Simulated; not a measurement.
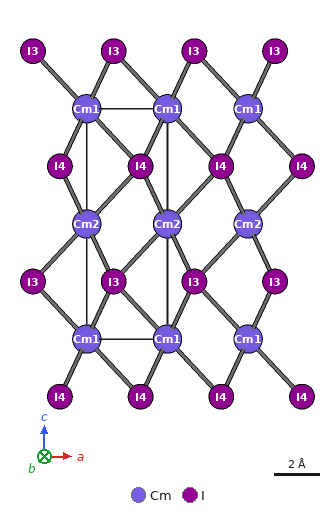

Crystalline CmI (built on the LaI-type type) (coarse preliminary run), before the relaxation. Style: ball-and-stick. Shown: the cell of the calculation, repeated 2 × 1 × 1 with one cell outlined, along the b axis.

These are results of DFT PBEsol, scalar-relativistic, plane waves, PAW, not measurements.

Input
```yaml
crystal:
  lattice:
    - [4.1965331649, -1.0e-10, 0.0]
    - [-2.0982665824, 3.6343043286, 0.0]
    - [0.0, 0.0, 10.3727773332]
  atoms:
    - { symbol: Cm, position: [0.0, 0.0, 0.0], spin: 7.36 }
    - { symbol: Cm, position: [0.0, 0.0, 0.5], spin: 7.36 }
    - { symbol: I, position: [0.3333333333, 0.6666666667, 0.25] }
    - { symbol: I, position: [0.6666666667, 0.3333333333, 0.75] }
basis:
  ecutwfc: 420
  ecutrho_ratio: 4
kpoints:
  mp_grid: { grid: [6, 6, 2] }
hamiltonian:
  xc: pbesol
scf:
  occupations: { method: gaussian, width: 0.05 }
  lower_state_search: "off"
output:
  forces: true
  stress: true
  eigenvalues: true
  populations: true
magnetization:
  spin_polarized: true
relax:
  f_tol: 0.04
  max_steps: 40
  cell: { stress_tol: 0.4, fix: [volume] }
checkpoint:
  read: start.run
  write: ck
  compress: false
  write_wavefunctions: false
  write_every: 100000
```

Command:
```bash
dft run input.yaml --threads 4 --pin off --max-ram 4096MiB --backend cpu --events-out ev --progress --plain --runs-dir out
```

Predict the outcome.

Answer. No atom moves by more than 0.005 Å relative to the cell. The drawn cell changes at constant volume: a = b 4.197 → 4.102 Å (−2.3 %), c 10.373 → 10.857 Å (+4.7 %). Among the contacts that change: Cm1–I3 3.549 → 3.602 Å. Among the angles between lasting bonds that change: Cm1–I3–Cm2 93.9° → 97.8°, I3–Cm1–I3 72.5° → 69.4°, Cm1–I3–Cm1 72.5° → 69.4°. The space group stays P6_3/mmc (No. 194). The energy falls by 14.0 meV per atom in 2 accepted moves (3 points after the start). All forces vanish by symmetry, so only the cell relaxes. Pressure: −6.41 GPa at the start and −6.32 GPa at the end. At 1 point the geometry stayed and the basis and grid were re-selected for the new cell (energy shift of 0.1 meV per atom at most each time). The run may lie on a higher electronic state than the lowest, so the end point isn't shown to be the ground-state structure. The run took 8.6 s on 4 threads of Intel(R) Xeon(R) 6975P-C (Granite Rapids) (shared host), peak memory 0.67 GiB.

The structure at the end:

```
CELL_PARAMETERS angstrom
4.10191 0.00000 0.00000
-2.05096 3.55236 0.00000
0.00000 0.00000 10.85684
ATOMIC_POSITIONS crystal
Cm 0.00000 0.00000 0.00000
Cm 0.00000 0.00000 0.50000
I 0.33333 0.66667 0.25000
I 0.66667 0.33333 0.75000
```

After the run, drawn alike:

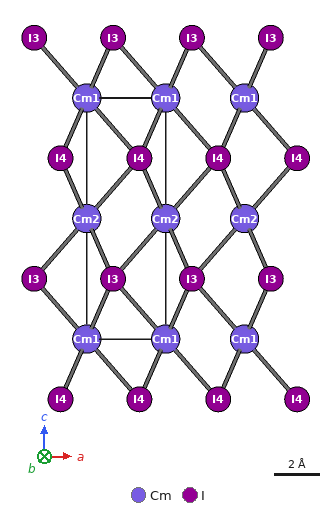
